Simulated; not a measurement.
# Molecular dynamics, with input and output: GaW16 (part 1 of 4)

The run: molecular dynamics of GaW16 (defect cell, 17 atoms in the cell). Method and program: DFT PBE, scalar-relativistic, plane waves, PAW, PAW set soft_1, no spin polarisation.

It belongs to a series of runs on one base structure; here: dynamics from the start.

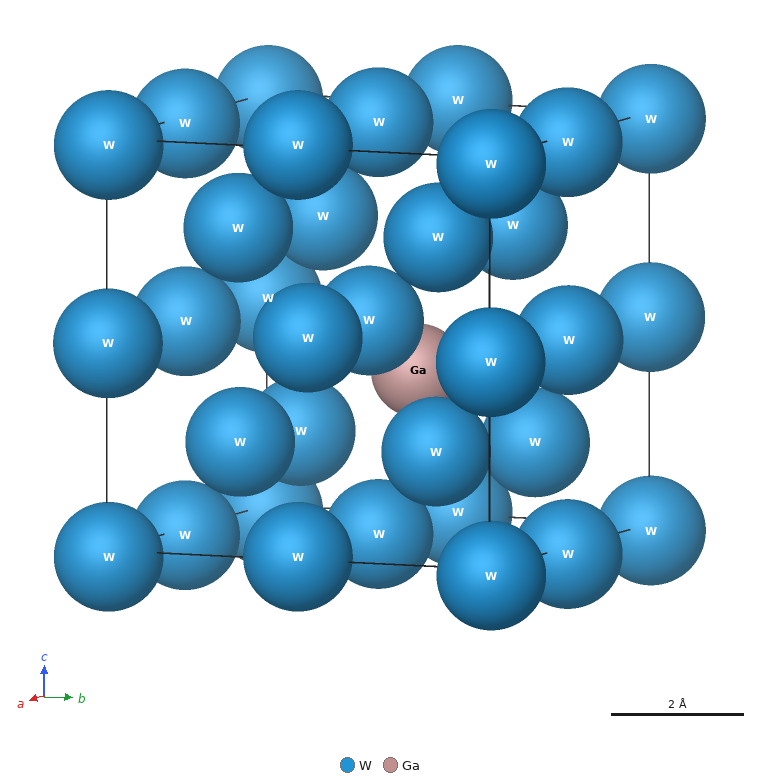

**Figure 1.** The starting structure (spheres-only view of the cell of the calculation, seen slightly off an axis). An atom can appear more than once, as a periodic image.

Input file
```yaml
crystal:
  lattice:
    - [6.32, 0.0, 0.0]
    - [0.0, 6.32, 0.0]
    - [0.0, 0.0, 6.32]
  atoms:
    - { symbol: W, position: [-0.0103469, 0.00038047, -0.01664608] }
    - { symbol: W, position: [0.51107597, 0.00039124, -0.01666729] }
    - { symbol: W, position: [0.00242042, 0.50039215, 0.00761656] }
    - { symbol: W, position: [-0.00558412, 0.00052668, 0.50222711] }
    - { symbol: W, position: [0.25048522, 0.1937685, 0.2165737] }
    - { symbol: W, position: [0.4981168, 0.50039738, 0.00776892] }
    - { symbol: W, position: [0.50616282, 0.00052307, 0.50237839] }
    - { symbol: W, position: [0.75035989, 0.24435155, 0.247412] }
    - { symbol: W, position: [-0.05805572, 0.50072238, 0.53319458] }
    - { symbol: W, position: [0.25049487, 0.8063593, 0.2170166] }
    - { symbol: W, position: [0.25023914, 0.25228285, 0.7425807] }
    - { symbol: W, position: [0.55806127, 0.50073244, 0.53281879] }
    - { symbol: W, position: [0.75035494, 0.75654112, 0.24723761] }
    - { symbol: W, position: [0.75022416, 0.23930069, 0.76740877] }
    - { symbol: W, position: [0.25024467, 0.74855752, 0.74240145] }
    - { symbol: W, position: [0.75023576, 0.76180798, 0.76746944] }
    - { symbol: Ga, position: [0.24981264, 0.49981928, 0.37767475] }
basis:
  ecutwfc: 420.0
kpoints:
  mp_grid: { grid: [3, 3, 3] }
hamiltonian:
  xc: pbe
  pseudopotentials: { kind: paw, paw: { folder: soft_1 } }
scf:
  occupations: { method: fermi_dirac, width: 0.15 }
  lower_state_search: "off"
md:
  timestep: 3
  n_steps: 120
  ensemble: nve
  temperature: 3000.0
  initial_velocities: maxwell_boltzmann
  seed: 886813
```

Run on 4 threads of Arm Neoverse V1, 24 GiB of memory available, shared host.

Run as:
```bash
dft run input.yaml --threads 4 --pin off --max-ram 10240MiB --backend cpu --events-out ev --progress --plain --runs-dir out
```

Output
```
Warning: md: disabling space-group detection — thermal motion breaks the input geometry's symmetry, so no spatial operation reduces the k-mesh or symmetrises the density; time reversal is kept, so that k and −k are solved as one point where they differ and the mesh holds both, and exact exchange and, on two spinor components, a DFT+U term hold to it where the run has them: on two components no moment then forms, and a state that bears one, which a typed moment (crystal.atoms[].spin; refused beside efield: under a hybrid functional) reaches, can lie lower, under hf by electronvolts; crystal.symmetry.detect: false (a key that needs symmetry detection or time reversal refuses this as the deck is read) with time_reversal: false beside it drops time reversal too
band count auto-derived: 146 (N_el = 237.0; filled up to band 119; 143 by the electrons, moments and atoms)
Engine: dft, aarch64-unknown-linux-gnu
Pseudopotentials: kind: paw
Pseudopotential: W, paw, valence charge 14, recommended cutoff 420 eV (normal), [file]
Pseudopotential: Ga, paw, valence charge 13, recommended cutoff 420 eV (normal), [file]
Functional definition: PBE
  parameter kappa = 0.804
  parameter beta = 0.06672455060314922
  exchange = pbe_x(kappa = kappa, mu = beta*pi^2/3)
  correlation = pbe_c(beta = beta)
Crystal: 17 atoms, lattice volume = 252.436 Å³
Basis set: ecut = 420 eV, 4945 PW (Γ), exchange–correlation on 90×90×90 points (8 copies of the dense FFT grid, shifted against one another)
Bands: 146, of which v1, the nominal top of the filled ones, is band 119 counted from 1 (118 counted from 0)
Symmetry: 1 space group operations
k-points: 14 of 27 (time reversal used)
Non-local potential: W, projectors of the file, l = 0: 3, l = 1: 2, l = 2: 2, l = 3: 1
Non-local potential: Ga, projectors of the file, l = 0: 2, l = 1: 2, l = 2: 3, l = 3: 1
PAW form: soft (Blöchl's): semilocal exchange-correlation on the pseudo side does not see the compensation charge
PAW one-centre angular grid: W, 590 points (default); XC on 64 Gauss nodes
PAW one-centre angular grid: Ga, 590 points (default); XC on 64 Gauss nodes
Initial density: superposition of atomic densities (chi_scale 0.1, normalization cell, long waves kept (reshape's long-wave potential 0.04 eV rms))
Initial wavefunctions: pseudopotential atomic-orbital guess
Functional: x = pbe(κ = 0.804, μ = 0.2195149727645171), c = pbe(β = 0.06672455060314922)
SCF iter   1: F=—  HF=-169951.552300 eV  |F-HF|=—  |Δ(HF+E_count)|=         —  Δρ=7.27e-2  dr2=2.64e1  ethr=3.10e-3  ⟨swp⟩=5.0  Hψ=6146  notcnv=0
preconditioner: auto → Kerker (q_TF=auto, 2.700 Å⁻¹)  [metal: Δε(μ)=0.027 eV  Ē_g=7.336 eV  σ=0.150 eV  W_gap=0.05  n_scr=80 (ndim 8)  ℏωp=24.4 eV  f_vac=0.000  D(μ)=8.17/eV (n_scr^D=56)]
SCF iter   2: F=—  HF=-169948.192468 eV  |F-HF|=—  |Δ(HF+E_count)|=    3.36e0  Δρ=4.32e-2  dr2=9.50e0  ethr=3.10e-3  ⟨swp⟩=2.0  Hψ=3500  notcnv=0
SCF iter   3: F=—  HF=-169946.505982 eV  |F-HF|=—  |Δ(HF+E_count)|=    1.69e0  Δρ=9.65e-3  dr2=3.23e-1  ethr=3.10e-3  ⟨swp⟩=2.7  Hψ=4243  notcnv=0
SCF iter   4: F=—  HF=-169946.323532 eV  |F-HF|=—  |Δ(HF+E_count)|=   1.82e-1  Δρ=3.85e-3  dr2=5.48e-2  ethr=1.36e-4  ⟨swp⟩=2.0  Hψ=3358  notcnv=0
SCF iter   5: F=—  HF=-169946.317237 eV  |F-HF|=—  |Δ(HF+E_count)|=   6.30e-3  Δρ=6.46e-4  dr2=3.66e-3  ethr=2.31e-5  ⟨swp⟩=2.0  Hψ=2814  notcnv=0
SCF iter   6: F=—  HF=-169946.316629 eV  |F-HF|=—  |Δ(HF+E_count)|=   6.08e-4  Δρ=2.07e-4  dr2=1.45e-4  ethr=1.55e-6  ⟨swp⟩=2.0  Hψ=2818  notcnv=0
SCF iter   7: F=—  HF=-169946.316602 eV  |F-HF|=—  |Δ(HF+E_count)|=   2.74e-5  Δρ=5.29e-5  dr2=8.05e-6  ethr=6.13e-8  ⟨swp⟩=2.0  Hψ=2811  notcnv=0
SCF iter   8: F=—  HF=-169946.316451 eV  |F-HF|=—  |Δ(HF+E_count)|=   1.51e-4  Δρ=1.05e-5  dr2=5.44e-7  ethr=3.40e-9  ⟨swp⟩=2.0  Hψ=2825  notcnv=0
SCF iter   9: F=-169946.316451 eV  HF=-169946.316451 eV  |F-HF|=4.60e-9  |Δ(HF+E_count)|=   4.45e-8  Δρ=2.91e-6  dr2=9.32e-9  ethr=7.17e-12  ⟨swp⟩=3.0  Hψ=7716  notcnv=0
SCF 1 converged in 9 iterations: F = -169946.316451 eV  dr2 = 9.32e-9
  greatest PAW one-centre occupation: 0.999 electrons in one spin orbital (limit 2), on the W atom at site 0 (counted from 0), in its partial waves of l = 0
md step     0: t =     0.00 fs  T =  3000.0 K  F+E_penalty+E_count = -169946.31645085 eV  E_kin = 6.204480 eV  conserved = -169940.11197090 eV  (9 SCF iters)
Initial density: handed on by an earlier stage of this run
Initial wavefunctions: those handed on with the density
iter 1 solved again at ethr=2.37e-5 eV; its pass at ethr=3.10e-3 eV (dr2=5.63e-2 eV) is discarded
SCF iter   1: F=—  HF=-169946.262534 eV  |F-HF|=—  |Δ(HF+E_count)|=         —  Δρ=3.95e-3  dr2=5.63e-2  ethr=2.37e-5  ⟨swp⟩=1.1  Hψ=10111  notcnv=0
preconditioner: auto → Kerker (q_TF=auto, 2.700 Å⁻¹)  [metal: Δε(μ)=0.071 eV  Ē_g=6.781 eV  σ=0.150 eV  W_gap=0.12  n_scr=80 (ndim 8)  ℏωp=24.4 eV  f_vac=0.000  D(μ)=7.94/eV (n_scr^D=56)]
SCF iter   2: F=—  HF=-169946.256416 eV  |F-HF|=—  |Δ(HF+E_count)|=   6.12e-3  Δρ=2.28e-3  dr2=2.10e-2  ethr=2.37e-5  ⟨swp⟩=1.0  Hψ=2044  notcnv=0
SCF iter   3: F=—  HF=-169946.252630 eV  |F-HF|=—  |Δ(HF+E_count)|=   3.79e-3  Δρ=2.71e-4  dr2=2.69e-4  ethr=8.87e-6  ⟨swp⟩=2.0  Hψ=2733  notcnv=0
SCF iter   4: F=—  HF=-169946.252591 eV  |F-HF|=—  |Δ(HF+E_count)|=   3.88e-5  Δρ=1.64e-4  dr2=4.06e-5  ethr=1.14e-7  ⟨swp⟩=2.0  Hψ=2829  notcnv=0
SCF iter   5: F=—  HF=-169946.252551 eV  |F-HF|=—  |Δ(HF+E_count)|=   4.07e-5  Δρ=3.99e-5  dr2=3.55e-6  ethr=1.71e-8  ⟨swp⟩=2.0  Hψ=2807  notcnv=0
SCF iter   6: F=—  HF=-169946.252393 eV  |F-HF|=—  |Δ(HF+E_count)|=   1.57e-4  Δρ=1.17e-5  dr2=4.51e-7  ethr=1.50e-9  ⟨swp⟩=2.2  Hψ=2774  notcnv=0
SCF iter   7: F=-169946.252393 eV  HF=-169946.252393 eV  |F-HF|=6.69e-9  |Δ(HF+E_count)|=   6.28e-8  Δρ=1.89e-6  dr2=1.25e-8  ethr=7.17e-12  ⟨swp⟩=2.2  Hψ=6686  notcnv=0
SCF 2 converged in 7 iterations: F = -169946.252393 eV  dr2 = 1.25e-8
md step     1: t =     3.00 fs  T =  2969.1 K  F+E_penalty+E_count = -169946.25239336 eV  E_kin = 6.140629 eV  conserved = -169940.11176426 eV  (7 SCF iters)
[... from here on the SCF iterations and repeated set-up lines of each step are left out, up to the last step ...]
md step     2: t =     6.00 fs  T =  2877.5 K  F+E_penalty+E_count = -169946.06208319 eV  E_kin = 5.951146 eV  conserved = -169940.11093707 eV  (7 SCF iters)
md step     3: t =     9.00 fs  T =  2731.6 K  F+E_penalty+E_count = -169945.75889009 eV  E_kin = 5.649333 eV  conserved = -169940.10955753 eV  (7 SCF iters)
md step     4: t =    12.00 fs  T =  2541.9 K  F+E_penalty+E_count = -169945.36475851 eV  E_kin = 5.256968 eV  conserved = -169940.10779040 eV  (7 SCF iters)
md step     5: t =    15.00 fs  T =  2321.7 K  F+E_penalty+E_count = -169944.90760241 eV  E_kin = 4.801732 eV  conserved = -169940.10587051 eV  (4 SCF iters)
md step     6: t =    18.00 fs  T =  2085.7 K  F+E_penalty+E_count = -169944.41764412 eV  E_kin = 4.313598 eV  conserved = -169940.10404592 eV  (4 SCF iters)
md step     7: t =    21.00 fs  T =  1847.6 K  F+E_penalty+E_count = -169943.92361971 eV  E_kin = 3.821118 eV  conserved = -169940.10250152 eV  (4 SCF iters)
md step     8: t =    24.00 fs  T =  1619.1 K  F+E_penalty+E_count = -169943.44992174 eV  E_kin = 3.348609 eV  conserved = -169940.10131282 eV  (4 SCF iters)
md step     9: t =    27.00 fs  T =  1409.4 K  F+E_penalty+E_count = -169943.01536203 eV  E_kin = 2.914905 eV  conserved = -169940.10045690 eV  (3 SCF iters)
md step    10: t =    30.00 fs  T =  1225.1 K  F+E_penalty+E_count = -169942.63347545 eV  E_kin = 2.533618 eV  conserved = -169940.09985695 eV  (7 SCF iters)
md step    11: t =    33.00 fs  T =  1070.6 K  F+E_penalty+E_count = -169942.31364611 eV  E_kin = 2.214201 eV  conserved = -169940.09944471 eV  (4 SCF iters)
md step    12: t =    36.00 fs  T =   949.2 K  F+E_penalty+E_count = -169942.06218947 eV  E_kin = 1.962996 eV  conserved = -169940.09919367 eV  (3 SCF iters)
md step    13: t =    39.00 fs  T =   862.5 K  F+E_penalty+E_count = -169941.88285655 eV  E_kin = 1.783741 eV  conserved = -169940.09911533 eV  (3 SCF iters)
md step    14: t =    42.00 fs  T =   811.1 K  F+E_penalty+E_count = -169941.77672650 eV  E_kin = 1.677488 eV  conserved = -169940.09923896 eV  (3 SCF iters)
md step    15: t =    45.00 fs  T =   794.0 K  F+E_penalty+E_count = -169941.74180398 eV  E_kin = 1.642220 eV  conserved = -169940.09958425 eV  (3 SCF iters)
md step    16: t =    48.00 fs  T =   808.7 K  F+E_penalty+E_count = -169941.77271755 eV  E_kin = 1.672573 eV  conserved = -169940.10014486 eV  (3 SCF iters)
md step    17: t =    51.00 fs  T =   851.0 K  F+E_penalty+E_count = -169941.86080105 eV  E_kin = 1.759917 eV  conserved = -169940.10088368 eV  (3 SCF iters)
md step    18: t =    54.00 fs  T =   915.3 K  F+E_penalty+E_count = -169941.99462832 eV  E_kin = 1.892888 eV  conserved = -169940.10174038 eV  (3 SCF iters)
md step    19: t =    57.00 fs  T =   995.2 K  F+E_penalty+E_count = -169942.16090652 eV  E_kin = 2.058262 eV  conserved = -169940.10264432 eV  (3 SCF iters)
md step    20: t =    60.00 fs  T =  1084.1 K  F+E_penalty+E_count = -169942.34554497 eV  E_kin = 2.242019 eV  conserved = -169940.10352627 eV  (7 SCF iters)
md step    21: t =    63.00 fs  T =  1175.2 K  F+E_penalty+E_count = -169942.53473329 eV  E_kin = 2.430409 eV  conserved = -169940.10432435 eV  (3 SCF iters)
md step    22: t =    66.00 fs  T =  1262.5 K  F+E_penalty+E_count = -169942.71594272 eV  E_kin = 2.610960 eV  conserved = -169940.10498239 eV  (3 SCF iters)
md step    23: t =    69.00 fs  T =  1341.0 K  F+E_penalty+E_count = -169942.87885202 eV  E_kin = 2.773405 eV  conserved = -169940.10544718 eV  (3 SCF iters)
md step    24: t =    72.00 fs  T =  1407.3 K  F+E_penalty+E_count = -169943.01623480 eV  E_kin = 2.910570 eV  conserved = -169940.10566456 eV  (4 SCF iters)
md step    25: t =    75.00 fs  T =  1459.9 K  F+E_penalty+E_count = -169943.12479554 eV  E_kin = 3.019205 eV  conserved = -169940.10559030 eV  (4 SCF iters)
md step    26: t =    78.00 fs  T =  1499.2 K  F+E_penalty+E_count = -169943.20581667 eV  E_kin = 3.100604 eV  conserved = -169940.10521238 eV  (3 SCF iters)
md step    27: t =    81.00 fs  T =  1528.3 K  F+E_penalty+E_count = -169943.26532578 eV  E_kin = 3.160755 eV  conserved = -169940.10457090 eV  (3 SCF iters)
md step    28: t =    84.00 fs  T =  1551.9 K  F+E_penalty+E_count = -169943.31339552 eV  E_kin = 3.209617 eV  conserved = -169940.10377856 eV  (4 SCF iters)
md step    29: t =    87.00 fs  T =  1575.9 K  F+E_penalty+E_count = -169943.36225763 eV  E_kin = 3.259228 eV  conserved = -169940.10303000 eV  (3 SCF iters)
md step    30: t =    90.00 fs  T =  1605.6 K  F+E_penalty+E_count = -169943.42323279 eV  E_kin = 3.320663 eV  conserved = -169940.10256958 eV  (7 SCF iters)
md step    31: t =    93.00 fs  T =  1644.2 K  F+E_penalty+E_count = -169943.50304822 eV  E_kin = 3.400441 eV  conserved = -169940.10260672 eV  (3 SCF iters)
md step    32: t =    96.00 fs  T =  1691.1 K  F+E_penalty+E_count = -169943.60075493 eV  E_kin = 3.497541 eV  conserved = -169940.10321418 eV  (3 SCF iters)
md step    33: t =    99.00 fs  T =  1741.9 K  F+E_penalty+E_count = -169943.70675149 eV  E_kin = 3.602492 eV  conserved = -169940.10425967 eV  (3 SCF iters)
md step    34: t =   102.00 fs  T =  1788.8 K  F+E_penalty+E_count = -169943.80497559 eV  E_kin = 3.699565 eV  conserved = -169940.10541061 eV  (4 SCF iters)
md step    35: t =   105.00 fs  T =  1823.8 K  F+E_penalty+E_count = -169943.87807540 eV  E_kin = 3.771832 eV  conserved = -169940.10624354 eV  (4 SCF iters)
md step    36: t =   108.00 fs  T =  1841.0 K  F+E_penalty+E_count = -169943.91383588 eV  E_kin = 3.807407 eV  conserved = -169940.10642852 eV  (4 SCF iters)
md step    37: t =   111.00 fs  T =  1839.4 K  F+E_penalty+E_count = -169943.91011888 eV  E_kin = 3.804223 eV  conserved = -169940.10589583 eV  (4 SCF iters)
md step    38: t =   114.00 fs  T =  1823.3 K  F+E_penalty+E_count = -169943.87580535 eV  E_kin = 3.770914 eV  conserved = -169940.10489098 eV  (3 SCF iters)
md step    39: t =   117.00 fs  T =  1800.2 K  F+E_penalty+E_count = -169943.82695025 eV  E_kin = 3.723092 eV  conserved = -169940.10385864 eV  (3 SCF iters)
md step    40: t =   120.00 fs  T =  1777.8 K  F+E_penalty+E_count = -169943.77993340 eV  E_kin = 3.676729 eV  conserved = -169940.10320415 eV  (7 SCF iters)
md step    41: t =   123.00 fs  T =  1761.1 K  F+E_penalty+E_count = -169943.74526753 eV  E_kin = 3.642194 eV  conserved = -169940.10307340 eV  (4 SCF iters)
md step    42: t =   126.00 fs  T =  1751.3 K  F+E_penalty+E_count = -169943.72529647 eV  E_kin = 3.621981 eV  conserved = -169940.10331553 eV  (4 SCF iters)
md step    43: t =   129.00 fs  T =  1746.8 K  F+E_penalty+E_count = -169943.71635658 eV  E_kin = 3.612713 eV  conserved = -169940.10364343 eV  (3 SCF iters)
md step    44: t =   132.00 fs  T =  1745.2 K  F+E_penalty+E_count = -169943.71313690 eV  E_kin = 3.609299 eV  conserved = -169940.10383834 eV  (4 SCF iters)
md step    45: t =   135.00 fs  T =  1744.7 K  F+E_penalty+E_count = -169943.71213590 eV  E_kin = 3.608275 eV  conserved = -169940.10386103 eV  (4 SCF iters)
md step    46: t =   138.00 fs  T =  1744.9 K  F+E_penalty+E_count = -169943.71247368 eV  E_kin = 3.608649 eV  conserved = -169940.10382507 eV  (4 SCF iters)
md step    47: t =   141.00 fs  T =  1745.7 K  F+E_penalty+E_count = -169943.71437634 eV  E_kin = 3.610490 eV  conserved = -169940.10388640 eV  (3 SCF iters)
md step    48: t =   144.00 fs  T =  1746.9 K  F+E_penalty+E_count = -169943.71690641 eV  E_kin = 3.612773 eV  conserved = -169940.10413293 eV  (4 SCF iters)
md step    49: t =   147.00 fs  T =  1746.5 K  F+E_penalty+E_count = -169943.71660980 eV  E_kin = 3.612084 eV  conserved = -169940.10452585 eV  (3 SCF iters)
md step    50: t =   150.00 fs  T =  1742.2 K  F+E_penalty+E_count = -169943.70801645 eV  E_kin = 3.603104 eV  conserved = -169940.10491242 eV  (7 SCF iters)
md step    51: t =   153.00 fs  T =  1731.4 K  F+E_penalty+E_count = -169943.68587681 eV  E_kin = 3.580784 eV  conserved = -169940.10509321 eV  (4 SCF iters)
md step    52: t =   156.00 fs  T =  1713.2 K  F+E_penalty+E_count = -169943.64811788 eV  E_kin = 3.543203 eV  conserved = -169940.10491514 eV  (3 SCF iters)
md step    53: t =   159.00 fs  T =  1689.3 K  F+E_penalty+E_count = -169943.59809089 eV  E_kin = 3.493740 eV  conserved = -169940.10435062 eV  (4 SCF iters)
md step    54: t =   162.00 fs  T =  1664.0 K  F+E_penalty+E_count = -169943.54493408 eV  E_kin = 3.441408 eV  conserved = -169940.10352578 eV  (3 SCF iters)
```

Run time: the PBE dynamics run behind this (17 atoms in its input) took 25 min (wall time) on 4 threads of Arm Neoverse V1. The machine was shared with other jobs. The program was a development build.
